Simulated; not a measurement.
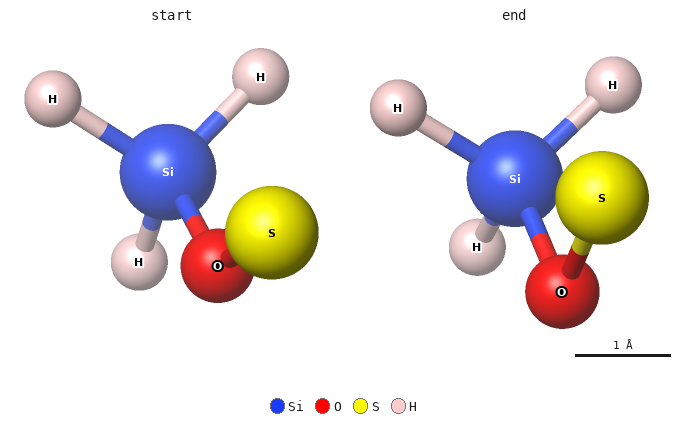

The structure of SiH$_{3}$SO (charge −1) before (left) and after (right) a relaxation, at one scale.

Style: ball-and-stick. Shown from a free direction.

The calculation used RKS PBE0-D4/def2-TZVPD. Set-up: force threshold 0.005 eV/Å; at most 200 steps.

Q: Summarise the run.

A: The atom that moves furthest after the best rigid fit is the S atom (0.46 Å). Largest moves by element: S 0.46 Å, O 0.28 Å, H 0.19 Å, Si 0.12 Å. Some distances before and after: S–Si 3.030 → 2.584 Å, O–Si 1.584 → 1.631 Å, H–Si 1.472 → 1.518 Å, H–Si 1.477 → 1.494 Å. Among the angles between lasting bonds that change: Si–O–S 129.8° → 98.8°, H–Si–H 109.9° → 104.7°, H–Si–H 105.1° → 108.6°. After 7 geometry steps the energy has fallen by 5.49 kcal/mol. The largest force component goes from 0.99 to 0.0033 eV/Å. The run took 30 s on 2 threads of Arm Neoverse V2, on a shared host.
